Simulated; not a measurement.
CFSi2 (SMILES FC1=[Si]=[Si]1) (doublet)

Input

```
crystal:
  periodic: [false, false, false]
  atoms:
    - {symbol: C, position_ang: [0.974616, -0.039003, 0.640809]}
    - {symbol: F, position_ang: [1.248098, -1.089690, 1.416013]}
    - {symbol: Si, position_ang: [0.442249, -0.066797, -1.155119]}
    - {symbol: Si, position_ang: [0.843607, 1.693199, 0.439958]}
basis:
  gaussian: {orbitals: def2-TZVPD}
magnetization: {spin_polarized: true, initial_magnetization: 1}
hamiltonian: {xc: {name: PBE0}}
output: {forces: true, orbitals: {seedname: orbitals}}
```

Run with:

```sh
dft run input.yaml --threads 1 --pin off --max-ram 2610MiB --events-out events.jsonl --progress --plain --runs-dir runs
```

Geometry: B3LYP/6-31G*.

Theory: isolated molecule in a Gaussian basis; Kohn-Sham density functional theory, functional PBE0.

Predict the electron density, electron localisation function and spin density between the atoms.

Answer. C–F (1.33 Å): ρ at the midpoint is about 2.3 e/Å³; the ELF peaks at about 0.85 between the atoms (a shared but strongly polarised pair).
C–Si (1.75 Å): ρ is about 1 e/Å³ halfway; the ELF peaks at about 0.90 between the atoms (localised, covalent bonding).
Si–Si (2.41 Å): ρ is about 0.43 e/Å³ halfway; the ELF is about 0.50 at the midpoint.
C–Si (1.87 Å): ρ is about 0.89 e/Å³ halfway; the ELF peaks at about 0.90 between the atoms: a covalent bond.
The unpaired spin (1 electron) lies mostly on Si4 (about 0.4), Si3 (about 0.4) and C1 (about 0.1), in electrons by Hirshfeld's partition.

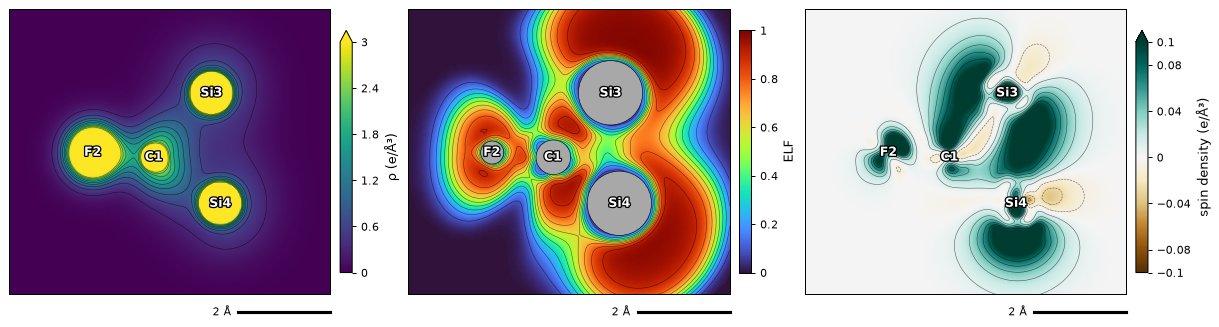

Computed electron density, electron localisation function and spin density on the molecular plane, in this order. Grey discs cover the atomic cores in the ELF map. 

Timing: the run behind this (4 atoms in its input) took 37 s (wall time) on one thread of AMD EPYC (Zen 3). The host was shared with other jobs. The program was a development build.
